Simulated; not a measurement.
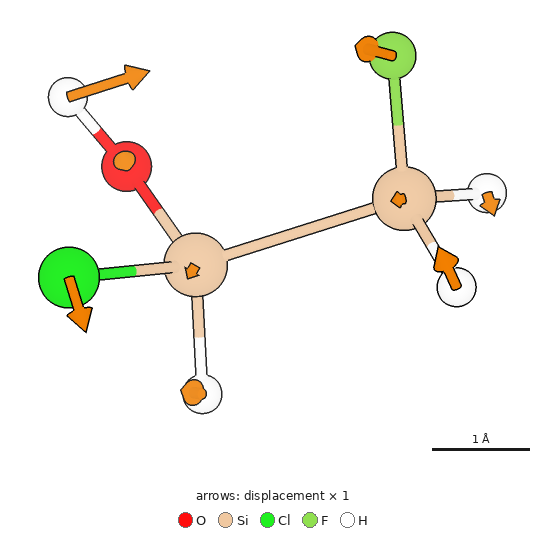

This is a relaxation of Si$_{2}$H$_{4}$OClF (coarse preliminary run). The starting structure is drawn; orange arrows show the displacements, at their true length. The two geometries are superimposed by the best rigid fit.

Style: ball-and-stick. Shown at a tilt.

The start comes from a force field.

Computed with RKS PBE-D4/def2-SVP. (force threshold 0.03 eV/Å; at most 200 steps)

**What did the optimiser do to the structure, and how much energy did it gain?**

The energy falls by 0.422 eV in 20 accepted moves (21 points after the start). Largest force component: 3.4 eV/Å at the start, 0.0091 eV/Å at the end. The line search rejected the trial step at point 6 of the run, counted from 0. The forces were under the threshold at step 12 (counted from 0), but the run went on from there. The largest move after the best rigid fit is that of an H atom, 0.93 Å. By element the largest moves are H 0.93 Å, F 0.70 Å, Cl 0.63 Å, O 0.30 Å, Si 0.18 Å. Some distances before and after: O–Si 1.606 → 1.677 Å, H–O 1.044 → 0.978 Å, H–Si 1.443 → 1.505 Å, F–Si 1.604 → 1.662 Å. Bond angles that change, for instance: O–Si–Si 114.6° → 102.6°, Si–Si–F 108.1° → 98.8°, Si–Si–H 110.4° → 119.4°. Among other motions, groups turn about O–Si by about 60°, Si–Si by about 30°. The run took 26 s on 4 threads of Intel Xeon Platinum 8488C, on a shared host.
